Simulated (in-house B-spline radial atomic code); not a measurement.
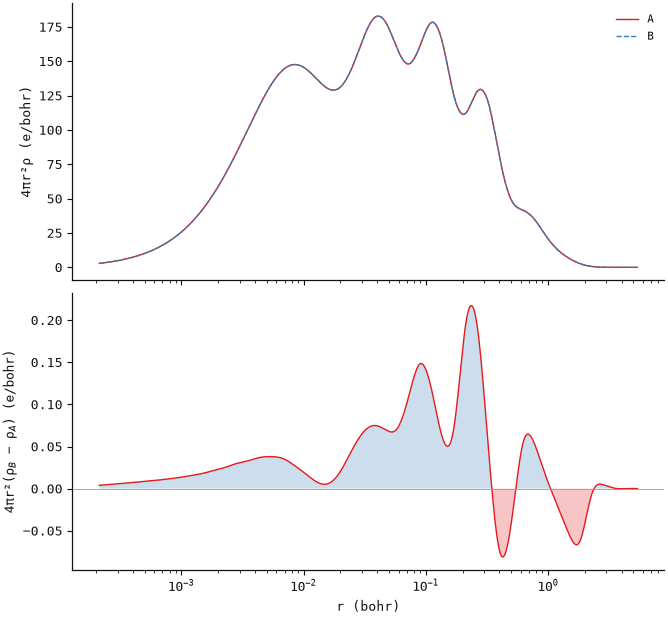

The plutonium ion Pu⁹⁺ in [Xe] 4f14 5d10 5f3 6s2 6p2 (open shells shared over both j by 2j + 1) was computed by two methods: OLYP; PBEsol. Both runs are Dirac and spherical. Computed with an in-house B-spline radial code.

The plot shows both radial densities and the radial density of run B less that of run A; on the logarithmic r axis, areas aren't charges.

A is PBEsol and B is OLYP.

Question: Where does the charge move between the methods?

Answer: B holds 0.060 electrons more than A where the difference is positive (most at r = 0.24 bohr) and as many fewer where it is negative (most at r = 0.43 bohr), out of 85 electrons.

Timing: of two timed runs behind this, the shorter needed 3.8 s of wall time and the longer 3.9 s, on one thread (processor not recorded).
